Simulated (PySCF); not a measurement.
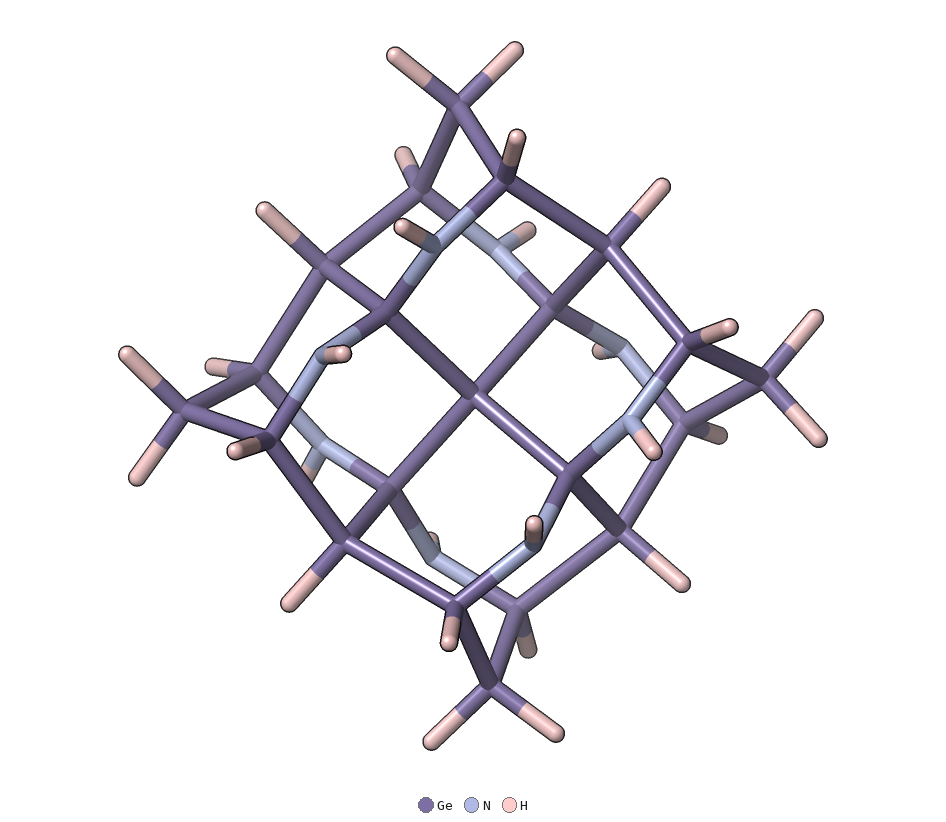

The computed structure is the end point of a GFN2-xTB optimisation. No frequency run is at hand to confirm it as a minimum. Level of theory: PBE/def2-SVP, gas phase (PySCF 2.14.0). Excitations: vertical, linear response.

Estimate the HOMO–LUMO gap.

2.58 eV.

What is the dipole moment?

0.30 D.

What is the brightest of the 6 lowest singlets?

2.82 eV.

Give the HOMO energy (Kohn–Sham orbital) at this level.

−4.71 eV.

The geometry is semi-empirical. Around Ge such bond lengths and angles can be off by a tenth of an ångström or more and by several degrees, and values that hang on the shape move with them.

Cost: the TDDFT PBE/def2-SVP run behind this (57 atoms in its input) took 5.4 min (wall time) on 4 threads of Arm Neoverse N1, with a peak memory of 3.3 GiB. The host was shared with other jobs.
